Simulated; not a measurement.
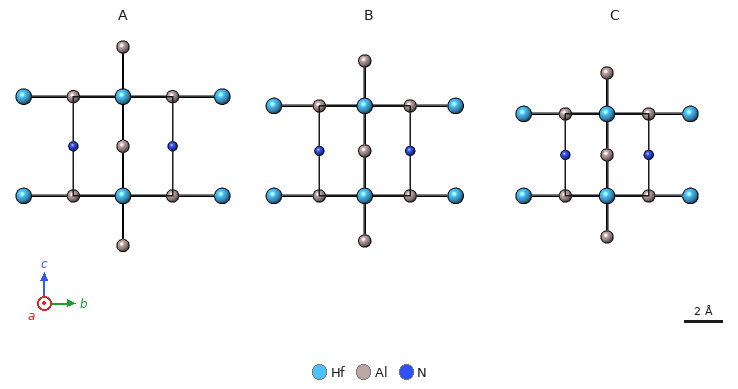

3 geometries from one relaxation of a crystal of HfAl₃N (a generated structure, set up in P4/mmm) (coarse preliminary run), in shuffled order. Style: ball-and-stick. Shown: the cell of the calculation, along the a axis.

Level of theory: DFT PBE, scalar-relativistic, plane waves, PAW. Set-up: plane-wave cutoff 420 eV; k-point mesh 4 × 4 × 4; occupations gaussian; smearing width 0.1 eV; no spin polarisation; cell and atoms relaxed; force threshold 0.04 eV/Å; at most 70 steps.

Order the frames from highest to lowest energy.

Answer. C, B, A. They are steps 0, 2, 8, at +943 meV per atom, +226 meV per atom relative to the last. No atom moves by more than 0.005 Å relative to the cell. The volume changes by +71.6 %, with a = b 4.424 → 5.268 Å (+19.1 %), c 4.351 → 5.267 Å (+21.1 %). Among the contacts that change: Al–Hf 2.175 → 2.634 Å, Al–Hf 2.212 → 2.634 Å. The space group (tolerance 0.01 Å) goes from P4/mmm (No. 123) to Pm-3m (No. 221). The energy falls by 943 meV per atom in 6 accepted moves (8 points after the start). All forces vanish by symmetry, so only the cell relaxes. Pressure: 38.52 GPa at the start and −0.01 GPa at the end. At 2 points the geometry stayed and the basis and grid were re-selected for the new cell (energy shift of 58.6 meV per atom at most each time). The run took 39 s on 1 thread of Intel(R) Xeon(R) Processor @ 2.70GHz, on a shared host, peak memory 0.44 GiB.
